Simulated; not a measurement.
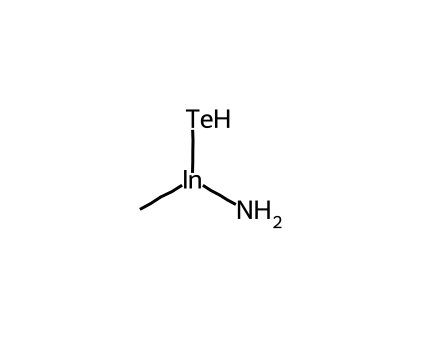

> Give its SMILES.

[CH3][In]([NH2])[TeH]

> Give the formula, hydrogens included.

CH6InNTe.

The parts below concern this one geometry. Atoms keep their numbers from picture to picture. The geometry was computed by an optimisation with PBE0-D4/def2-TZVP.

## Geometry

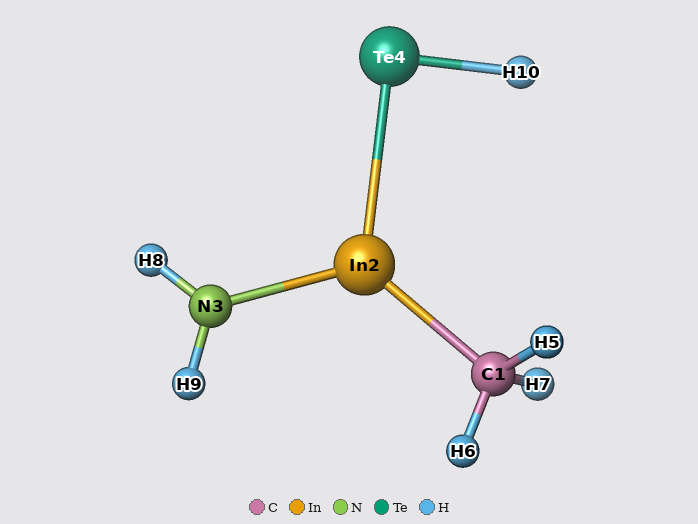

The atoms are numbered.

List the bonds and their lengths.

```tsv
bond	length (Å)
C1–In2	2.142
C1–H5	1.090
C1–H6	1.090
C1–H7	1.091
In2–N3	2.017
In2–Te4	2.702
N3–H8	1.008
N3–H9	1.008
Te4–H10	1.658
```

## Levels of theory compared

Program: an electronic-structure code.

Compare HOMO energy (eV), vertical IP (eV) at these levels: B3LYP-D4/def2-TZVPP; PBE-D4/def2-TZVPP; PBE0-D4/def2-TZVPP; r2SCAN-D4/def2-TZVPP; ωB97M-V/def2-TZVPP; ωB97X-V/def2-TZVPP.

```json
{"level": "B3LYP-D4/def2-TZVPP", "HOMO energy (eV)": "−6.10", "vertical IP (eV)": "8.17"}
{"level": "PBE-D4/def2-TZVPP", "HOMO energy (eV)": "−5.28", "vertical IP (eV)": "7.90"}
{"level": "PBE0-D4/def2-TZVPP", "HOMO energy (eV)": "−6.33", "vertical IP (eV)": "8.17"}
{"level": "r2SCAN-D4/def2-TZVPP", "HOMO energy (eV)": "−5.53", "vertical IP (eV)": "8.00"}
{"level": "ωB97M-V/def2-TZVPP", "HOMO energy (eV)": "−8.39", "vertical IP (eV)": "8.29"}
{"level": "ωB97X-V/def2-TZVPP", "HOMO energy (eV)": "−8.50", "vertical IP (eV)": "8.35"}
```

## Vibrations

Harmonic vibrations computed with RKS PBE0-D4/def2-TZVP, core potentials on In, Te at a stationary point of the same level.

> List the wavenumbers.

24 modes: 47, 76, 110, 114, 170, 186, 276, 312, 498, 512, 605, 697, 709, 750, 1192, 1449, 1451, 1551, 2151, 3065, 3161, 3166, 3584, 3690 cm⁻¹.

## Dipole moment

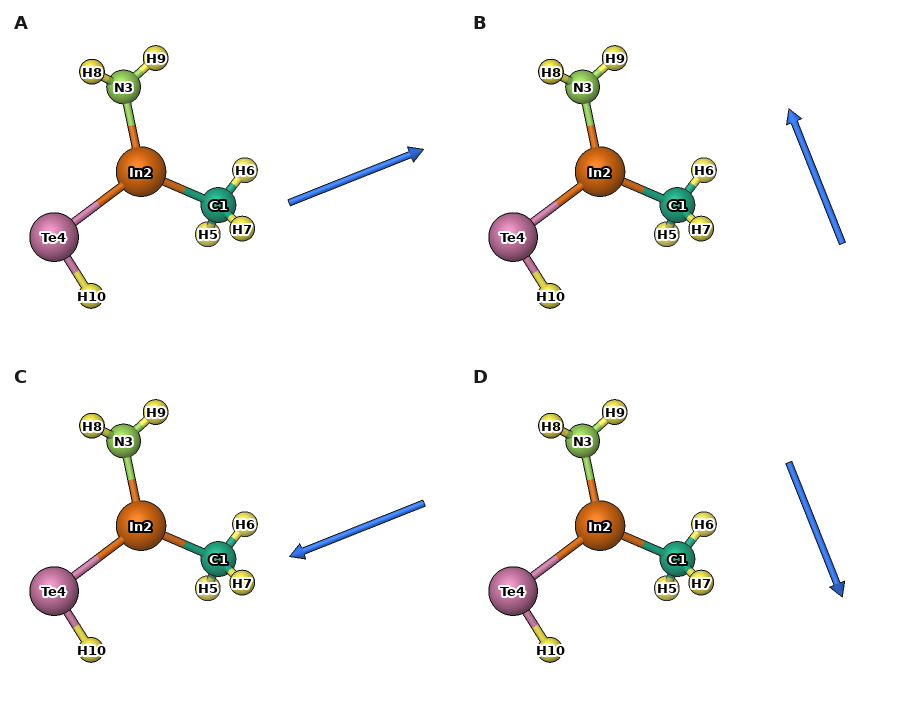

The same molecule four times, each with an arrow. Properties computed with RKS r2SCAN-D4/def2-TZVPP, core potentials on In, Te.

> Which arrow points along the dipole moment, from the negative to the positive end?

A. The dipole moment is 1.94 D; it points from the side of Te4 to the side of H6 (the outermost atoms at the two ends).

Time and hardware: 14 timed runs behind this (inputs of 10 atoms) took 7.5 s to 2.3 min of wall time each (median 24 s), on 2 threads of AMD EPYC 7R13, plus one NVIDIA H100 GPU for 2 of the runs. Of these: PBE-D4/def2-TZVPP single point, 7.5 s on 2 threads; B3LYP-D4/def2-TZVPP single point, 12 s on 2 threads; PBE-D4/def2-TZVPP, 19 s on 2 threads; B3LYP-D4/def2-TZVPP, 27 s on 2 threads; wB97X-V/def2-TZVPP, 46 s on 2 threads; PBE0-D4/def2-TZVP vibrational analysis, 2.3 min on one NVIDIA H100 GPU, with 2 threads. Each time covers all that its run computed. The hosts and some GPUs were shared with other jobs. The program was a development build.
